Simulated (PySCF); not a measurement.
**One shape, several levels: CH2O (SMILES [CH2][O])**

Wanted: a comparison of 6 runs (U-wB97X-V/STO-3G, UB2PLYP/STO-3G, UM06-2X/STO-3G, UPBE/STO-3G, UMP2/STO-3G, FCI/STO-3G) of CH2O. Input form: a Python script.

Program for the calculation: PySCF 2.14.0.

9 further runs of the same task are left out: 9 set aside as unsound or not needed.

### 1 The molecule

CH2O: 4 atoms, total charge 0, spin state triplet. As SMILES, `[CH2][O]`. The C1–H3 distance was set to 3.088 Å, away from the relaxed value. At this shape a bond of the SMILES string is far longer than usual.

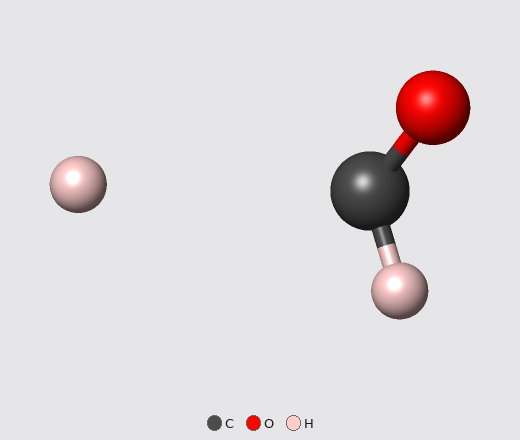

The structure, seen from a chosen angle (carbon dark grey, oxygen red, hydrogen pink).

### 2 A single-point energy at U-wB97X-V/STO-3G (run 1)

run.py

```python
from pyscf import gto, dft

molecule = gto.Mole()
molecule.atom = 'C 1.863488 -0.843248 -0.119688; O 2.781068 -0.136768 0.412002; H -0.951980 0.417180 -0.270270; H 1.737208 -1.867968 0.268362'
molecule.basis = 'sto-3g'
molecule.verbose = 4
molecule.max_memory = 1860
molecule.spin = 2
molecule.build()

mf = dft.UKS(molecule, xc='wb97x-v')
mf.grids.level = 5
mf.conv_tol = 1e-10
mf.nlcgrids.level = 1
mf.kernel()
if not mf.converged:
    mf = mf.newton().run(mf.mo_coeff, mf.mo_occ)

etot = mf.e_tot
print('Final energy', etot)
```

Launch:

```sh
$ OMP_NUM_THREADS=1 python run.py
```

The log of the run:

```text
PySCF version 2.14.0

[... 64 lines left out ...]
WARN: HOMO -0.0864158265110401 >= LUMO -0.144727567334211
[... 50 lines left out ...]
converged SCF energy = -112.749102698427  <S^2> = 2.0011996  2S+1 = 3.0007997
Final energy -112.74910269842675
```

Wall time 14 s (1 thread of Arm Neoverse V1, shared host); peak memory 0.18 GiB.

### 3 The energy at UB2PLYP/STO-3G (run 2)

job.py

```python
from pyscf import gto, dft, mp

molecule = gto.M(
    atom='C 1.863488 -0.843248 -0.119688; O 2.781068 -0.136768 0.412002; H -0.951980 0.417180 -0.270270; H 1.737208 -1.867968 0.268362',
    max_memory=1860,
    spin=2,
    basis='sto-3g',
    charge=0,
    verbose=4,
)

calc0 = dft.UKS(molecule, xc='0.53*HF + 0.47*B88, 0.73*LYP')
calc0.conv_tol = 1e-10
calc0.grids.level = 5
calc0.kernel()
if not calc0.converged:
    calc0 = calc0.newton().run(calc0.mo_coeff, calc0.mo_occ)

pt = mp.MP2(calc0, frozen=2).run()
energy = calc0.e_tot + 0.27 * pt.e_corr
print('PT2 part  %.8f' % (0.27 * pt.e_corr))
print('E = %.10f Eh' % energy)
```

Launch:

```sh
$ OMP_NUM_THREADS=1 python job.py
```

The log of the run:

```text
PySCF version 2.14.0

[... 55 lines left out ...]
WARN: HOMO -0.0884993024917426 >= LUMO -0.135326617114538
[... 58 lines left out ...]
converged SCF energy = -112.574969266587  <S^2> = 2.0038924  2S+1 = 3.0025938
[... 1 line left out ...]
******** <class 'pyscf.mp.ump2.UMP2'> ********
nocc = (np.int64(7), np.int64(5)), nmo = (10, 10)
frozen orbitals 2
E(UMP2) = -112.765370028272  E_corr = -0.190400761685553
E(SCS-UMP2) = -112.760438442326  E_corr = -0.185469175738793
E_corr(same-spin) = -0.0496289287890813
E_corr(oppo-spin) = -0.140771832896472
PT2 part  -0.05140821
E = -112.6263774722 Eh
```

Wall time 3.3 s (1 thread of Arm Neoverse V1, shared host); peak memory 0.18 GiB.

Run 3 isn't shown in full; the table further down has it.

### 4 A single-point energy at UPBE/STO-3G (run 4)

run.py

```python
from pyscf import gto, dft

mol = gto.M(
    atom='''
C        1.863488      -0.843248      -0.119688
O        2.781068      -0.136768       0.412002
H       -0.951980       0.417180      -0.270270
H        1.737208      -1.867968       0.268362
''',
    charge=0,
    spin=2,
    basis='sto-3g',
    max_memory=1860,
    verbose=4,
)

myscf = dft.UKS(mol, xc='pbe')
myscf.grids.level = 5
myscf.conv_tol = 1e-10
myscf.kernel()
if not myscf.converged:
    myscf = myscf.newton().run(myscf.mo_coeff, myscf.mo_occ)

e_tot = myscf.e_tot
print(f'total energy: {e_tot:.8f} hartree')
```

Launch:

```sh
$ OMP_NUM_THREADS=1 python run.py
```

The log of the run:

```text
PySCF version 2.14.0

[... 56 lines left out ...]
WARN: HOMO -0.12069969939776 >= LUMO -0.14786069928661
[... 42 lines left out ...]
converged SCF energy = -112.656283708332  <S^2> = 2.000598  2S+1 = 3.0003986
total energy: -112.65628371 hartree
```

Wall time 2.5 s (1 thread of Arm Neoverse V1, shared host); peak memory 0.17 GiB.

Run 5 isn't shown in full; the table further down has it.

### 5 A single-point energy at FCI/STO-3G (run 6)

input.py

```python
from pyscf import gto, mcscf

system = gto.M(
    atom='''
C      3.521482    -1.593508    -0.226178
O      5.255457    -0.258454     0.778571
H     -1.798981     0.788356    -0.510736
H      3.282847    -3.529948     0.507131
''',
    verbose=3,
    basis='sto-3g',
    spin=2,
    max_memory=1860,
    unit='bohr',
)

calc0 = system.ROHF()
calc0.conv_tol = 1e-10
calc0.kernel()
if not calc0.converged:
    calc0 = calc0.newton().run(calc0.mo_coeff, calc0.mo_occ)

cas = mcscf.CASCI(calc0, calc0.mo_coeff.shape[-1] - 2, (system.nelec[0] - 2, system.nelec[1] - 2))  # full CI above the frozen core
cas.fix_spin_(ss=2.0)
cas.kernel()
etot = cas.e_tot
print('E = %.10f Eh' % etot)
```

Launch:

```sh
$ OMP_NUM_THREADS=1 python input.py
```

The log of the run:

```text
converged SCF energy = -112.181166718581
CASCI E = -112.340118915199  E(CI) = -37.0159630728994  S^2 = 2.0000000
E = -112.3401189152 Eh
```

It took 1.3 s on 1 thread of Arm Neoverse V1, shared host; peak memory 0.12 GiB.

### 6 Overview of the runs

```
run             level  nlc grid  frozen core orbitals  energy (Eh)  dipole moment (D) of the reference  HOMO energy (eV)  LUMO energy (eV)  wall time
  1  U-wB97X-V/STO-3G         1                     –  -112.749103                                1.06             -6.40              3.38       14 s
  2    UB2PLYP/STO-3G         –                     2  -112.626377                                1.17             -5.82              2.71      3.3 s
  3    UM06-2X/STO-3G         –                     –  -112.763534                                1.09             -5.43              2.04      4.5 s
  4       UPBE/STO-3G         –                     –  -112.656284                                0.97             -2.05             -0.35      2.5 s
  5       UMP2/STO-3G         –                     2  -112.316192                                1.35             -8.76              6.10     0.74 s
  6        FCI/STO-3G         –                     2  -112.340119                                1.39                 –                 –      1.3 s
```

### 7 What came out

| quantity | value |
| --- | --- |
| run 6: total energy | -112.34012 Eh |
| run 6: dipole moment (Hartree–Fock density) | 1.39 D |
| run 6: correlation energy (2 core orbitals frozen) | -159.0 mEh |

What this shows: Against full CI in this basis: UMP2 +23.9 mEh. Over runs 1, 2, 3, 4 the dipole moment (its size) runs from 0.97 D (UPBE/STO-3G) to 1.17 D (UB2PLYP/STO-3G). A double hybrid's value is that of its SCF part. Totals of different functionals can't be ranked against each other. In runs 1, 2, 3, 4, 5, 6 the basis is minimal, so the values are rough. All runs together took 26 s, the longest 14 s.
